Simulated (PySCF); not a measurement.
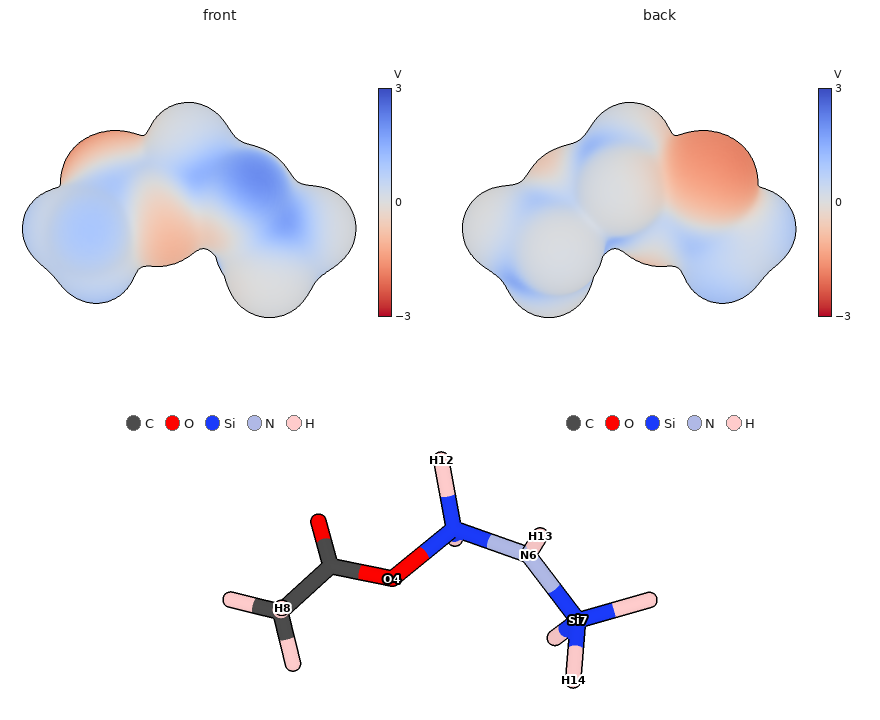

C2H9NO2Si2 (SMILES CC(=O)O[SiH2]N[SiH3]). The molecular electrostatic potential painted on the density surface at 0.002 e/bohr³, seen from the front and from behind; the colour scale runs from red (negative) to blue (positive). The bare structure is drawn below in the same view.

Geometry: PBE0-D3(BJ)/def2-SVP.

Theory: PySCF, PBE0/pcSseg-1, SCF density, gas phase, non-relativistic.

```json
{"atom": "C", "x (Å)": "2.0596", "y (Å)": "-0.2580", "z (Å)": "0.3607"}
{"atom": "C", "x (Å)": "1.0387", "y (Å)": "0.7399", "z (Å)": "0.8145"}
{"atom": "O", "x (Å)": "1.2129", "y (Å)": "1.5776", "z (Å)": "1.6666"}
{"atom": "O", "x (Å)": "-0.1292", "y (Å)": "0.6240", "z (Å)": "0.1746"}
{"atom": "Si", "x (Å)": "-1.3717", "y (Å)": "1.7251", "z (Å)": "0.6480"}
{"atom": "N", "x (Å)": "-2.7679", "y (Å)": "1.3653", "z (Å)": "-0.2973"}
{"atom": "Si", "x (Å)": "-3.9703", "y (Å)": "0.1327", "z (Å)": "-0.0087"}
{"atom": "H", "x (Å)": "2.2405", "y (Å)": "-0.1354", "z (Å)": "-0.7173"}
{"atom": "H", "x (Å)": "1.6700", "y (Å)": "-1.2761", "z (Å)": "0.5075"}
{"atom": "H", "x (Å)": "2.9916", "y (Å)": "-0.1228", "z (Å)": "0.9200"}
{"atom": "H", "x (Å)": "-1.6854", "y (Å)": "1.4779", "z (Å)": "2.0757"}
{"atom": "H", "x (Å)": "-0.9153", "y (Å)": "3.0998", "z (Å)": "0.3257"}
{"atom": "H", "x (Å)": "-2.8003", "y (Å)": "1.8105", "z (Å)": "-1.2113"}
{"atom": "H", "x (Å)": "-3.8201", "y (Å)": "-1.0503", "z (Å)": "-0.9132"}
{"atom": "H", "x (Å)": "-5.3471", "y (Å)": "0.6797", "z (Å)": "-0.2097"}
{"atom": "H", "x (Å)": "-3.8008", "y (Å)": "-0.3115", "z (Å)": "1.4052"}
```

Describe the electrostatic potential map.

The most negative region (about −1.7 V) lies over O3, the most positive (about +2.0 V) over H13. O3 is a likely acceptor of a hydrogen bond.

What dipole moment does the calculation give?

Its dipole moment is 2.37 D.

Timing: the PBE0/pcSseg-1 NMR shielding run behind this (16 atoms in its input) took 83 s of wall time on one thread of Intel Xeon at 2.5 GHz, with a peak memory of 0.86 GiB. The host was shared, so the time is rough.
